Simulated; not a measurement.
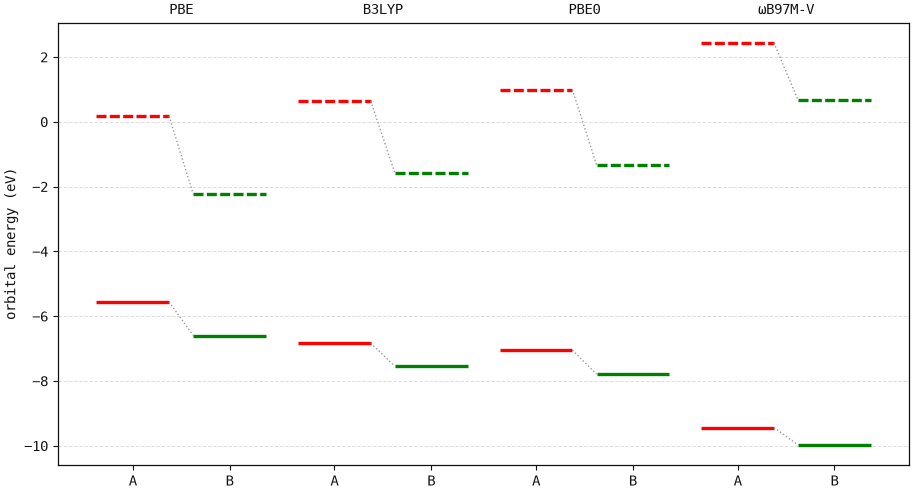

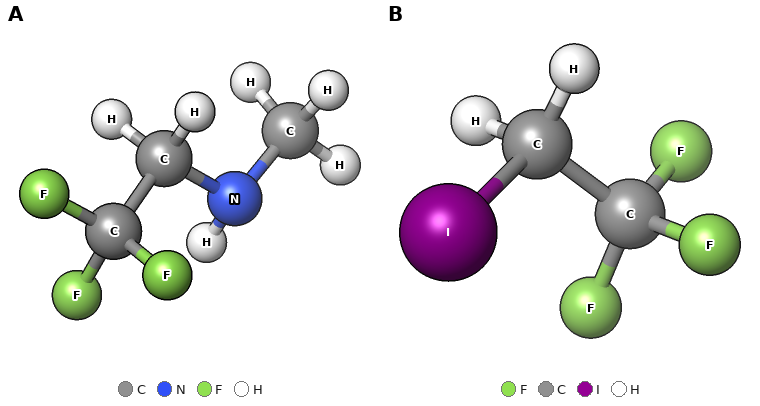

One change: A, C₃H₆F₃N (SMILES CNCC(F)(F)F), becomes B, C₂H₂F₃I (SMILES FC(F)(F)CI). CH₄N (bound through N) on C is replaced by I. HOMO (solid) and LUMO (dashed) computed in def2-TZVPP at PBE0-D4/def2-TZVP geometries, both minima by their frequencies, gas phase. Empty levels above zero depend strongly on the basis.

### What does the change do to HOMO and LUMO?

PBE: the HOMO falls by 1.04 eV, the LUMO falls by 2.41 eV, and the separation goes from 5.73 to 4.36 eV. B3LYP: the HOMO falls by 0.71 eV, the LUMO falls by 2.22 eV, and the separation goes from 7.47 to 5.96 eV. PBE0: the HOMO falls by 0.74 eV, the LUMO falls by 2.32 eV, and the separation goes from 8.04 to 6.47 eV. ωB97M-V: the HOMO falls by 0.54 eV, the LUMO falls by 1.78 eV, and the separation goes from 11.88 to 10.64 eV.

### Do the functionals agree on the effect?

They agree on the direction for both levels; the HOMO shift lies between −1.04 and −0.54 eV and the LUMO shift between −2.41 and −1.78 eV, while the separations themselves differ by up to 6.3 eV between functionals.

Caveats: core potentials past krypton; spin-orbit coupling is left out, and with I it can shift these values; one conformer of each flexible molecule.
